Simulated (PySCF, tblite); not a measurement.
# C3H12GeN2Si2: geometry, infrared bands and NMR shifts

Aim: predict the infrared bands and NMR shifts of C3H12GeN2Si2 (`N#C[Si@@H](N)[C@H]([SiH3])[CH2][GeH3]`).

Computed with tblite 0.8.0 and PySCF 2.14.0, with density-fitted response routines of our own, on a single molecule in the gas phase. Atoms are numbered from 0 throughout.

**1. The molecule as given**

20 atoms, charge 0, multiplicity 1; geometry from: force field or distance geometry start.

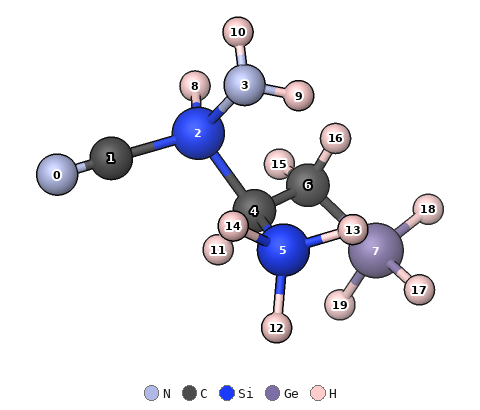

As it starts; nitrogen light blue, carbon dark grey, silicon blue, germanium purple, hydrogen pink, atoms numbered.

**2. Relaxing the molecule with GFN2-xTB**

The job: settings as JSON, then the geometry in Å.

```
{"job": {"kind": "relax", "xc": "GFN2-xTB", "basis": "xTB"}, "charge": 0, "multiplicity": 1}
N     -3.704700    -0.755900    -1.983500
C     -2.867800    -0.189900    -1.477000
Si    -1.508500     0.702600    -0.670900
N     -1.997100     1.299700     0.953100
C     -0.004100    -0.370900    -0.405200
Si    -0.351300    -1.478300     0.999100
C      1.149300     0.552900    -0.316700
Ge     2.890700    -0.188400    -0.036900
H     -1.124400     1.903800    -1.428300
H     -1.080300     1.341000     1.499600
H     -2.283100     2.289700     0.831300
H      0.074200    -1.013800    -1.327100
H      0.035300    -2.891300     0.750200
H      0.157600    -1.046100     2.289900
H     -1.835300    -1.539000     1.136200
H      1.191500     1.122700    -1.272300
H      0.943500     1.330000     0.467600
H      3.069000    -1.085000     1.183300
H      3.884400     0.988700     0.119500
H      3.355900    -0.961800    -1.315200
```

Command:

```bash
OMP_NUM_THREADS=1 python probes_run.py task.json out
```

One launch serves the whole session: the jobs run in the order shown.

Log:

```text
step      E/eV     max force
  0    -644.31983    2.744
  1    -644.62984    3.749
  2    -644.51706    7.558
  3    -644.78810    0.601
  4    -644.81962    0.487
  5    -644.91159    0.451
  6    -644.93591    0.387
  7    -644.97798    0.299
  8    -644.99325    0.276
  9    -645.01615    0.413
 10    -645.03766    0.409
 11    -645.05216    0.243
 12    -645.05972    0.216
 13    -645.06525    0.209
 14    -645.07176    0.273
 15    -645.07986    0.274
 16    -645.08671    0.159
 17    -645.09131    0.177
 18    -645.09609    0.182
 19    -645.10075    0.170
 20    -645.10541    0.152
 21    -645.11062    0.195
 22    -645.11732    0.235
 23    -645.12513    0.253
 24    -645.13274    0.226
 25    -645.13737    0.405
 26    -645.14288    0.172
 27    -645.14682    0.180
 28    -645.15364    0.211
 29    -645.15708    0.163
 30    -645.16167    0.123
 31    -645.16422    0.114
 32    -645.16672    0.111
 33    -645.16921    0.134
 34    -645.17209    0.172
 35    -645.17547    0.164
 36    -645.17920    0.146
 37    -645.18169    0.090
 38    -645.18299    0.082
 39    -645.18434    0.070
 40    -645.18566    0.106
 41    -645.18706    0.101
 42    -645.18840    0.113
 43    -645.18996    0.110
 44    -645.19182    0.097
 45    -645.19371    0.107
 46    -645.19504    0.073
 47    -645.19586    0.070
 48    -645.19654    0.070
 49    -645.19765    0.104
 50    -645.19896    0.091
 51    -645.20002    0.092
 52    -645.20083    0.072
 53    -645.20166    0.078
 54    -645.20265    0.089
 55    -645.20358    0.084
 56    -645.20436    0.092
 57    -645.20515    0.074
 58    -645.20619    0.097
 59    -645.20753    0.109
 60    -645.20882    0.124
 61    -645.20989    0.121
 62    -645.21083    0.122
 63    -645.21177    0.085
 64    -645.21262    0.069
 65    -645.21332    0.058
 66    -645.21384    0.064
 67    -645.21436    0.065
 68    -645.21509    0.090
 69    -645.21577    0.061
 70    -645.21618    0.035
 71    -645.21636    0.036
 72    -645.21663    0.035
 73    -645.21699    0.048
 74    -645.21730    0.044
 75    -645.21748    0.027
 76    -645.21760    0.029
 77    -645.21774    0.032
 78    -645.21796    0.040
 79    -645.21821    0.046
 80    -645.21838    0.031
 81    -645.21848    0.023
 82    -645.21857    0.025
 83    -645.21868    0.030
 84    -645.21883    0.043
 85    -645.21900    0.040
 86    -645.21916    0.032
 87    -645.21929    0.023
 88    -645.21938    0.024
 89    -645.21948    0.041
 90    -645.21965    0.046
 91    -645.21989    0.043
 92    -645.22016    0.039
 93    -645.22038    0.023
 94    -645.22054    0.024
 95    -645.22069    0.028
 96    -645.22089    0.037
 97    -645.22110    0.029
 98    -645.22127    0.033
 99    -645.22141    0.025
100    -645.22156    0.038
101    -645.22172    0.036
102    -645.22186    0.019
103    -645.22195    0.018
104    -645.22199    0.019
105    -645.22201    0.065
106    -645.22205    0.016
107    -645.22208    0.020
108    -645.22215    0.020
109    -645.22220    0.025
110    -645.22226    0.020
111    -645.22229    0.011
112    -645.22230    0.009
```

Relaxation path: (not every step is listed) (the energy doesn't fall at every step)

```
step  energy from step 0 (eV)  largest force (eV/Å)
   0                   0.0000                2.7444
   1                  -0.3100                3.7489
   2                  -0.1972                7.5580
   3                  -0.4683                0.6013
   4                  -0.4998                0.4869
   5                  -0.5918                0.4514
   6                  -0.6161                0.3870
   7                  -0.6581                0.2987
   8                  -0.6734                0.2758
  17                  -0.7715                0.1773
  26                  -0.8230                0.1718
  35                  -0.8556                0.1639
  44                  -0.8720                0.0968
  53                  -0.8818                0.0785
  62                  -0.8910                0.1219
  71                  -0.8965                0.0359
  80                  -0.8986                0.0308
  89                  -0.8996                0.0406
  98                  -0.9014                0.0331
 107                  -0.9022                0.0202
 108                  -0.9023                0.0200
 109                  -0.9024                0.0250
 110                  -0.9024                0.0196
 111                  -0.9025                0.0107
 112                  -0.9025                0.0088
```

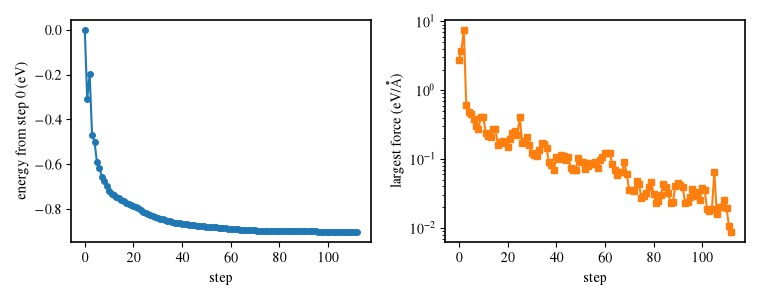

Energy and force, step by step.

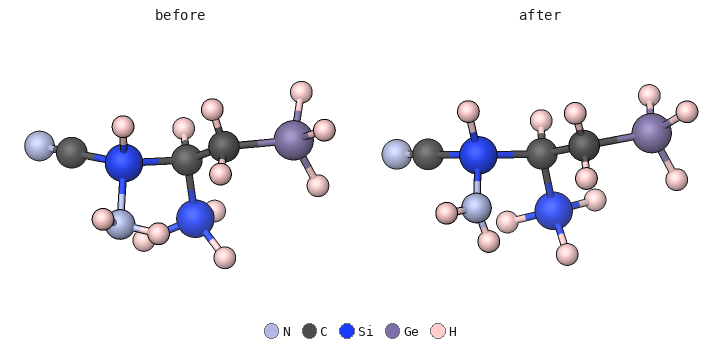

The geometry before (left) and after (right).

Distances of close pairs at the start and the end, largest changes first:

```
   bond  before (Å)  after (Å)  change (Å)
 C4–Si5       1.822      1.909      +0.087
 Si2–N3       1.798      1.719      -0.079
Ge7–H19       1.565      1.498      -0.067
 C1–Si2       1.815      1.878      +0.063
  N3–H9       1.068      1.007      -0.061
 C6–Ge7       1.913      1.974      +0.060
  C4–C6       1.480      1.530      +0.050
Ge7–H18       1.548      1.500      -0.048
```

The next job starts from the end point, and lists it.

**3. Vibrational analysis with GFN2-xTB**

The job: settings as JSON, then the geometry in Å.

```
{"job": {"kind": "ir", "xc": "GFN2-xTB", "basis": "xTB"}, "charge": 0, "multiplicity": 1}
N     -3.779835    -0.866896    -1.643962
C     -2.908035    -0.206991    -1.301326
Si    -1.506353     0.896864    -0.716511
N     -1.849275     1.752317     0.734829
C     -0.001347    -0.228708    -0.419279
Si    -0.275760    -1.540157     0.940220
C      1.236662     0.633662    -0.162407
Ge     2.941737    -0.357771    -0.094708
H     -1.319825     1.903645    -1.765109
H     -1.840691     1.264016     1.615796
H     -2.568368     2.457195     0.735560
H      0.163655    -0.784763    -1.349822
H      0.741677    -2.590635     0.838359
H     -0.182186    -0.888543     2.254558
H     -1.608831    -2.121725     0.775092
H      1.335559     1.385712    -0.951867
H      1.113650     1.188755     0.770066
H      3.145087    -1.116996     1.178333
H      4.108504     0.576106    -0.223760
H      3.048824    -1.344408    -1.217098
```

Log:

```text
mode    cm-1     km/mol
  1      29.8      2.12
  2      56.9      0.80
  3      66.3      4.73
  4     100.8      0.23
  5     115.2      1.97
  6     118.0      4.53
  7     147.3      1.23
  8     171.9      2.21
  9     179.7     14.36
 10     200.6      4.66
 11     234.4      2.27
 12     305.0      1.56
 13     328.8      3.18
 14     343.1     11.46
 15     445.9     43.73
 16     464.4     22.59
 17     495.6    153.05
 18     517.3     21.19
 19     552.6    127.43
 20     587.4     34.52
 21     594.1     61.06
 22     636.3     23.28
 23     672.2    110.94
 24     692.5    207.73
 25     766.9    253.39
 26     772.7     15.77
 27     777.7    310.25
 28     789.9    342.26
 29     800.4    552.56
 30     809.1      5.60
 31     847.1     52.01
 32     870.2    101.57
 33     876.0     85.69
 34     920.8    189.05
 35    1058.5      9.00
 36    1089.1     25.29
 37    1125.7     58.95
 38    1244.6     16.42
 39    1283.0      0.57
 40    1470.5      0.81
 41    1510.5     67.22
 42    1957.2    168.54
 43    2044.7    494.83
 44    2057.6    429.57
 45    2204.0    302.56
 46    2235.6    355.92
 47    2240.9    242.52
 48    2265.0    325.98
 49    2354.1     33.02
 50    2897.3     40.94
 51    2912.8     62.26
 52    2953.2     30.99
 53    3473.3      5.75
 54    3508.6      0.60
```

The strongest bands and the atoms that carry them (share of the mass-weighted mode):

```
cm⁻¹  km/mol                         atoms
 778   310.2            H13 37 %, H14 35 %
 790   342.3            H12 47 %, H13 28 %
 800   552.6  H12 23 %, H14 23 %, H19 10 %
2045   494.8            H18 54 %, H19 37 %
2058   429.6            H17 66 %, H19 29 %
2204   302.6                      H13 97 %
2236   355.9                      H12 90 %
2265   326.0                      H14 95 %
```

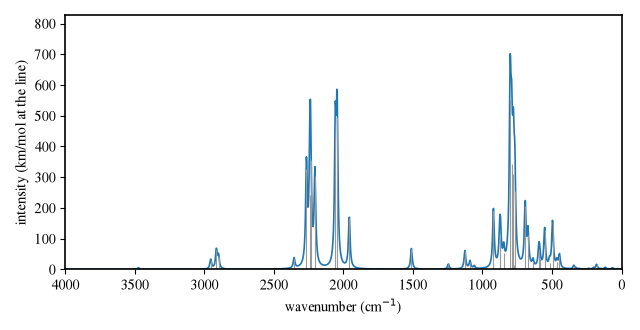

The infrared spectrum from these modes, unscaled. Lines are broadened to a width of 14 cm⁻¹ (Lorentzian).

**4. Shielding tensors: PBE0/pcSseg-1**

The job, as its differences from that of step 3:

```diff
@@ -1,2 +1,2 @@
-{"job": {"kind": "ir", "xc": "GFN2-xTB", "basis": "xTB"}, "charge": 0, "multiplicity": 1}
+{"job": {"kind": "nmr", "xc": "PBE0", "basis": "pcSseg-1"}, "charge": 0, "multiplicity": 1}
 N     -3.779835    -0.866896    -1.643962
```

Method: GIAO PBE0/pcSseg-1 NMR shielding, non-relativistic, gas phase.

Log:

```text
coarse grid: 75688 points
cycle   1  E = -2885.8846018464  dE = -1.284e-01  |g| = 9.944e-01  |ddm| = 4.146e+00
cycle   2  E = -2885.7544669873  dE =  1.301e-01  |g| = 1.218e+00  |ddm| = 1.250e+00
cycle   3  E = -2885.9645770140  dE = -2.101e-01  |g| = 3.696e-01  |ddm| = 9.069e-01
cycle   4  E = -2885.9917983137  dE = -2.722e-02  |g| = 1.033e-01  |ddm| = 2.364e-01
cycle   5  E = -2885.9937544742  dE = -1.956e-03  |g| = 2.594e-02  |ddm| = 8.590e-02
cycle   6  E = -2885.9939150548  dE = -1.606e-04  |g| = 4.400e-03  |ddm| = 2.673e-02
cycle   7  E = -2885.9939177621  dE = -2.707e-06  |g| = 1.148e-03  |ddm| = 4.167e-03
final grid: 156968 points
cycle   8  E = -2885.9939763815  dE = -1.287e-07  |g| = 1.173e-03  |ddm| = 3.312e-03
cycle   9  E = -2885.9939762533  dE =  1.282e-07  |g| = 1.438e-03  |ddm| = 2.117e-03
cycle  10  E = -2885.9939766314  dE = -3.780e-07  |g| = 3.795e-04  |ddm| = 1.190e-03
cycle  11  E = -2885.9939766620  dE = -3.060e-08  |g| = 6.902e-05  |ddm| = 2.304e-04
cycle  12  E = -2885.9939766630  dE = -1.001e-09  |g| = 1.043e-05  |ddm| = 5.756e-05
cycle  13  E = -2885.9939766630  dE = -2.819e-11  |g| = 3.900e-06  |ddm| = 1.327e-05
converged SCF energy = -2885.9939766630

GIAO shielding tensors (ppm)
atom      isotropic    diamagn.    paramagn.     s11        s22        s33       span
  0 N      -88.071     338.037    -426.108   -278.356   -270.142    284.286    562.642
  1 C       59.705     263.649    -203.945    -56.777    -53.701    289.593    346.370
  2 Si     391.602     879.918    -488.316    329.887    391.129    453.790    123.903
  3 N      253.762     317.846     -64.084    227.807    258.556    274.923     47.116
  4 C      179.669     258.207     -78.538    158.601    184.599    195.806     37.205
  5 Si     422.742     882.605    -459.863    390.102    413.453    464.671     74.569
  6 C      177.297     251.008     -73.711    167.732    170.609    193.551     25.820
  7 Ge    1565.147    2754.932   -1189.785   1458.292   1550.484   1686.664    228.372
  8 H       26.948      28.762      -1.814     24.097     24.641     32.107      8.010
  9 H       31.167      32.822      -1.654     23.177     29.486     40.839     17.663
 10 H       31.052      27.967       3.086     23.544     25.990     43.624     20.080
 11 H       31.169      34.910      -3.741     25.910     30.893     36.705     10.795
 12 H       27.403      31.006      -3.603     22.823     27.267     32.119      9.296
 13 H       27.953      31.562      -3.609     25.214     26.073     32.571      7.357
 14 H       27.377      31.511      -4.134     23.220     26.279     32.632      9.412
 15 H       30.268      31.876      -1.608     22.958     30.635     37.210     14.252
 16 H       30.319      32.734      -2.414     24.292     31.010     35.655     11.363
 17 H       27.866      29.316      -1.450     20.723     24.104     38.771     18.049
 18 H       28.098      28.439      -0.341     21.184     22.407     40.704     19.519
 19 H       28.243      29.552      -1.308     21.612     23.817     39.301     17.689
```

It took 60 s on 1 thread of Arm Neoverse V2, shared host; peak memory 1.1 GiB.

The references, computed at this level on geometries of the same kind, shield at (ppm): ¹H TMS 31.72, ¹³C TMS 186.9, ²⁹Si TMS 349.2, ¹⁵N NH3 267.7, ⁷³Ge GeMe4 1331. Their shielding less the atom's gives the shift. The references are single molecules in the gas phase, so shifts against H2O, NH3, PH3, H3PO4 or CFCl3 are not on the usual liquid scales and can be off by tens of ppm. Atoms listed in one row are averaged.

```
        atoms                             environment  σ (ppm)  δ (ppm)
           C1                          nitrile carbon     59.7    127.2
           C6                    sp3 CH2 bonded to Ge    177.3      9.6
           C4                   sp3 CH bonded to 2 Si    179.7      7.3
           H8  hydrogen on a silicon bonded to 2 C, N    26.95     4.77
H12, H13, H14       hydrogen on a silicon bonded to C    27.58     4.14
H17, H18, H19     hydrogen on a germanium bonded to C    28.07     3.65
          H15     hydrogen on an sp3 CH2 bonded to Ge    30.27     1.45
          H16     hydrogen on an sp3 CH2 bonded to Ge    30.32     1.40
      H9, H10     hydrogen on a nitrogen bonded to Si    31.11     0.61
          H11    hydrogen on an sp3 CH bonded to 2 Si    31.17     0.55
           N0                        nitrile nitrogen    -88.1    355.8
           N3              nitrogen bonded to Si, 2 H    253.8     14.0
          Si2             silicon bonded to 2 C, N, H    391.6    -42.4
          Si5                silicon bonded to C, 3 H    422.7    -73.6
          Ge7              germanium bonded to C, 3 H     1565     -234
```

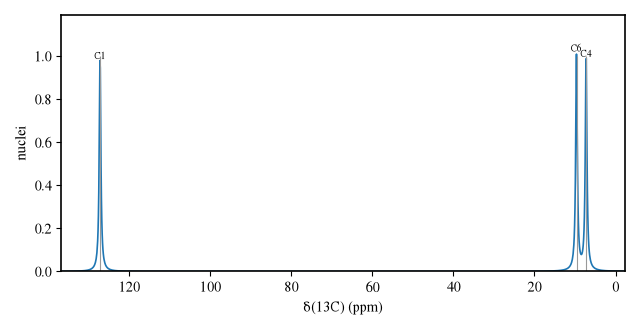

¹³C lines at the computed shifts, without couplings. Lines are broadened to a width of 0.48 ppm (Lorentzian).

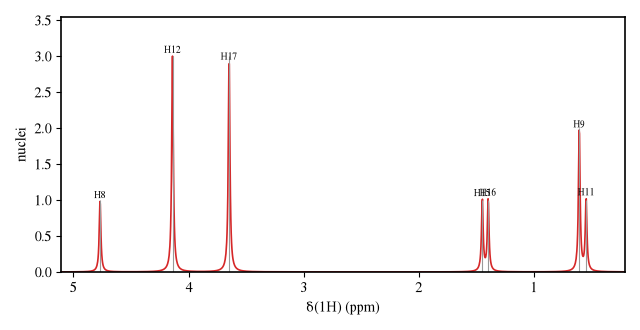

¹H lines at the computed shifts, without couplings. Lines are broadened to a width of 0.02 ppm (Lorentzian).

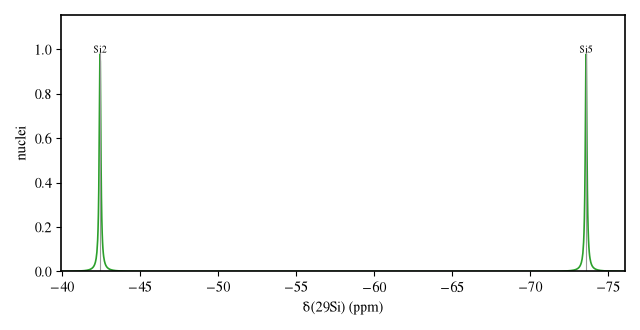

²⁹Si lines at the computed shifts, without couplings. Lines are broadened to a width of 0.12 ppm (Lorentzian).

The run also stored atomic charges by several schemes (e):

```
atoms  Mulliken    IAO  Hirshfeld  ESP fit
   N0     -0.21  -0.20      -0.21    -0.39
   C1     -0.22  -0.19      -0.04     0.13
  Si2      0.97   1.02       0.42     0.55
   N3     -0.62  -0.83      -0.30    -1.00
   C4     -0.82  -0.64      -0.19    -0.21
  Si5      0.47   0.58       0.30     0.28
   C6     -0.47  -0.48      -0.14    -0.27
  Ge7      0.22   0.46       0.30     0.26
```

IAO charges:

N0 -0.20; C1 -0.19; Si2 1.02; N3 -0.83; C4 -0.64; Si5 0.58; C6 -0.48; Ge7 0.46; H8 -0.12; H9 0.27; H10 0.27; H11 0.16; H12 -0.10; H13 -0.12; H14 -0.10; H15 0.14; H16 0.15; H17 -0.09; H18 -0.08; H19 -0.09

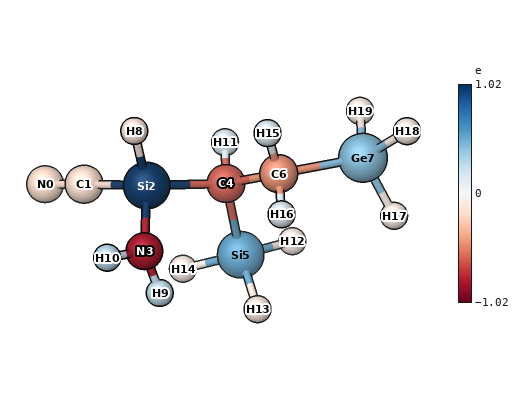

IAO charges, as colours on the atoms.

Mayer bond orders: N0–C1 2.93, C1–Si2 0.76, Si2–N3 1.08, Si2–C4 0.90, C4–Si5 0.87, C4–C6 0.98, C6–Ge7 0.93.

**5. What came out**

| quantity | value |
| --- | --- |
| strongest single infrared mode (GFN2-xTB) | 800 cm⁻¹, 553 km/mol |
| zero-point energy (GFN2-xTB) | 83.2 kcal/mol |
| ¹³C shifts against TMS (PBE0/pcSseg-1) | 127.2, 9.6, 7.3 ppm |
| ¹H shifts against TMS (PBE0/pcSseg-1, means over atoms taken as alike) | 4.77, 4.14, 3.65, 1.45, 1.40, 0.61, 0.55 ppm |
| ¹⁵N shifts against NH3 (PBE0/pcSseg-1) | 355.8, 14.0 ppm |
| ²⁹Si shifts against TMS (PBE0/pcSseg-1) | -42.4, -73.6 ppm |
| ⁷³Ge shifts against GeMe4 (PBE0/pcSseg-1) | -234 ppm |

**Reading.** The optimisation took 112 steps and gained 0.902 eV; among the close pairs (by a distance rule), C4–Si5 changed most, from 1.822 to 1.909 Å. All 54 modes are real, so the xTB geometry is a minimum. The strongest single mode, at 800 cm⁻¹, is spread over many atoms; the largest shares are those of H12, H14. Unscaled tight-binding wavenumbers are off by several per cent, some by more. Its intensities can rank the bands wrongly. At PBE0/pcSseg-1: Shielding is most anisotropic at N0 (span 563 ppm, paramagnetic term -426 ppm). Spin-orbit coupling is left out, which matters for shieldings and couplings at and beside the heavy atoms.
